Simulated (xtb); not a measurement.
# One shape, several levels: NbHCl2O2 (SMILES [O]=[Nb]([OH])([Cl])[Cl])

We compute a comparison of 3 runs (GFN-FF, GFN2-xTB, GFN1-xTB) of NbHCl2O2. 

The calculation is run with xtb 6.7.1.

3 further runs of the same task are left out: 3 set aside as unsound or not needed.

## Step 1: Starting point

The species is NbHCl2O2 (6 atoms), meant as a singlet with charge 0. As SMILES, `[O]=[Nb]([OH])([Cl])[Cl]`. The shape is that of a PBE0-D4/def2-TZVP optimisation. This is one conformer, not always the lowest.

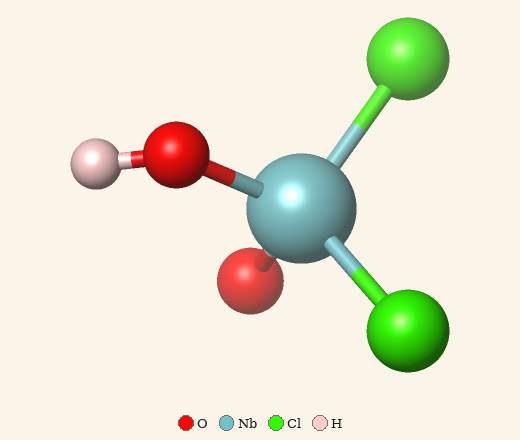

The structure, seen from a chosen angle (oxygen red, niobium teal, chlorine green, hydrogen pink).

## Step 2: Energy and forces at GFN-FF (run 1)

File coord:

```
$coord
     -2.671505822383     -0.121887335038      2.017093665426  o
     -0.577689276298      0.213916997308     -0.350166250893  nb
      2.571728283003     -0.844140659870      0.860959222380  o
     -1.841349135835     -2.286379638185     -3.650006009715  cl
     -0.438227488301      4.395125020655     -1.461514184786  cl
      3.036411937049     -1.477387884232      2.496517183243  h
$end
```

Run with:

```
$ xtb coord -c 0 --gfnff --grad > coord.out
```

The program printed:

```text
* xtb version 6.7.1
[...]
         ::                     SUMMARY                     ::
         :::::::::::::::::::::::::::::::::::::::::::::::::::::
         :: total energy              -0.710815164343 Eh    ::
         :: gradient norm              0.041735819435 Eh/a0 ::
         ::.................................................::
         :: bond energy               -0.495999800733 Eh    ::
         :: angle energy               0.000330241685 Eh    ::
         :: torsion energy             0.001831977026 Eh    ::
         :: repulsion energy           0.033280116907 Eh    ::
         :: electrostat energy        -0.246745484964 Eh    ::
         :: dispersion energy         -0.003509191013 Eh    ::
         :: HB energy                 -0.000000000145 Eh    ::
         :: XB energy                  0.000000000000 Eh    ::
         :: bonded atm energy         -0.000003023106 Eh    ::
         :: external energy            0.000000000000 Eh    ::
         :: add. restraining           0.000000000000 Eh    ::
         :: total charge              -0.000000000000 e     ::
[...]
molecular dipole:
                 x           y           z       tot (Debye)
 q only:        0.738      -0.050      -0.320       2.049
           -------------------------------------------------
          | TOTAL ENERGY               -0.710815164343 Eh   |
          | GRADIENT NORM               0.041735819435 Eh/α |
           -------------------------------------------------
########################################################################
[WARNING] Runtime exception occurred
-1- gfnff_setup: Could not read topology file.
########################################################################
[...]
```

Standard error:

```text
normal termination of xtb
```

Wall time 0.018 s (1 thread of Intel Xeon 6975P-C (Granite Rapids), shared host).

## Step 3: Energy and gradient at GFN2-xTB (run 2)

File mol.coord:

```
$coord
     -2.671505822383     -0.121887335038      2.017093665426  o
     -0.577689276298      0.213916997308     -0.350166250893  nb
      2.571728283003     -0.844140659870      0.860959222380  o
     -1.841349135835     -2.286379638185     -3.650006009715  cl
     -0.438227488301      4.395125020655     -1.461514184786  cl
      3.036411937049     -1.477387884232      2.496517183243  h
$end
```

Run with:

```
$ xtb mol.coord --grad --gfn2 --json --chrg 0 > out.txt 2> xtb.err
```

The program printed:

```text
* xtb version 6.7.1
[...]
          :  # basis functions                  39          :
[...]
          :  # electrons                        32          :
[...]
          :  Hamiltonian                  GFN2-xTB          :
[...]
          :  net charge                          0          :
          :  unpaired electrons                  0          :
[...]
   *** convergence criteria satisfied after 40 iterations ***
[...]
         ::                     SUMMARY                     ::
         :::::::::::::::::::::::::::::::::::::::::::::::::::::
         :: total energy             -19.720296743213 Eh    ::
         :: gradient norm              0.032198038932 Eh/a0 ::
         :: HOMO-LUMO gap              3.357131381179 eV    ::
         ::.................................................::
         :: SCC energy               -19.772951828870 Eh    ::
         :: -> isotropic ES            0.057936079658 Eh    ::
         :: -> anisotropic ES          0.000927031036 Eh    ::
         :: -> anisotropic XC         -0.003691512002 Eh    ::
         :: -> dispersion             -0.005202727996 Eh    ::
         :: repulsion energy           0.052655085657 Eh    ::
         :: add. restraining           0.000000000000 Eh    ::
         :: total charge               0.000000000000 e     ::
         :::::::::::::::::::::::::::::::::::::::::::::::::::::
[...]
        16        2.0000           -0.4607825             -12.5385 (HOMO)
        17                         -0.3374102              -9.1814 (LUMO)
[...]
          | TOTAL ENERGY              -19.720296743213 Eh   |
          | GRADIENT NORM               0.032198038932 Eh/α |
          | HOMO-LUMO GAP               3.357131381179 eV   |
           -------------------------------------------------
[...]
```

Standard error:

```text
normal termination of xtb
```

Run time: 0.038 s. Hardware: 1 thread of Intel Xeon 6975P-C (Granite Rapids), shared host.

## Step 4: Energy and gradient at GFN1-xTB (run 3)

File .CHRG:

```
0
```

File .UHF:

```
0
```

File struc.xyz:

```xyz
6
start
O     -1.41370    -0.06450     1.06740
Nb    -0.30570     0.11320    -0.18530
O      1.36090    -0.44670     0.45560
Cl    -0.97440    -1.20990    -1.93150
Cl    -0.23190     2.32580    -0.77340
H      1.60680    -0.78180     1.32110
```

Run with:

```
$ xtb struc.xyz --gfn 1 --json --grad | tee xtb.out
```

The program printed:

```text
* xtb version 6.7.1
[...]
          :  # basis functions                  40          :
[...]
          :  # electrons                        32          :
[...]
          :  Hamiltonian                  GFN1-xTB          :
[...]
          :  net charge                          0          :
          :  unpaired electrons                  0          :
[...]
   *** convergence criteria satisfied after 11 iterations ***
[...]
         ::                     SUMMARY                     ::
         :::::::::::::::::::::::::::::::::::::::::::::::::::::
         :: total energy             -20.474449836418 Eh    ::
         :: gradient norm              0.042371943080 Eh/a0 ::
         :: HOMO-LUMO gap              3.203397328214 eV    ::
         ::.................................................::
         :: SCC energy               -20.545269342669 Eh    ::
         :: -> electrostatic           0.133563725119 Eh    ::
         :: repulsion energy           0.073409393508 Eh    ::
         :: dispersion energy         -0.002589887257 Eh    ::
         :: halogen bond corr.         0.000000000000 Eh    ::
         :: add. restraining           0.000000000000 Eh    ::
         :: total charge              -0.000000000000 e     ::
         :::::::::::::::::::::::::::::::::::::::::::::::::::::
[...]
        16        2.0000           -0.4736783             -12.8894 (HOMO)
        17                         -0.3559556              -9.6860 (LUMO)
[...]
          | TOTAL ENERGY              -20.474449836418 Eh   |
          | GRADIENT NORM               0.042371943080 Eh/α |
          | HOMO-LUMO GAP               3.203397328214 eV   |
           -------------------------------------------------
[...]
```

Standard error:

```text
normal termination of xtb
```

It took 0.026 s on 1 thread of Intel Xeon 6975P-C (Granite Rapids), shared host.

## Step 5: Overview of the runs

```
run     level  energy (Eh)  dipole moment (D)  dispersion energy (kJ/mol)  largest force (eV/Å)  wall time
  1    GFN-FF    -0.710815               2.05                       -9.21                 1.457    0.018 s
  2  GFN2-xTB   -19.720297               3.51                      -13.66                 0.903    0.038 s
  3  GFN1-xTB   -20.474450               3.46                       -6.80                 1.569    0.026 s
```

## Step 6: What came out

```
                       quantity         value
            run 3: total energy  -20.47445 Eh
           run 3: dipole moment        3.46 D
             run 3: HOMO energy     -12.89 eV
             run 3: LUMO energy      -9.69 eV
           run 3: HOMO–LUMO gap       3.20 eV
       run 3: dispersion energy  -6.80 kJ/mol
run 3: largest force on an atom    1.569 eV/Å
```

What this shows: The dipole moment (its size) runs from 2.05 D (GFN-FF) to 3.51 D (GFN2-xTB). Force-field and semi-empirical energies have zeros of their own, so their totals don't compare. All runs together took 0.082 s, the longest 0.038 s.
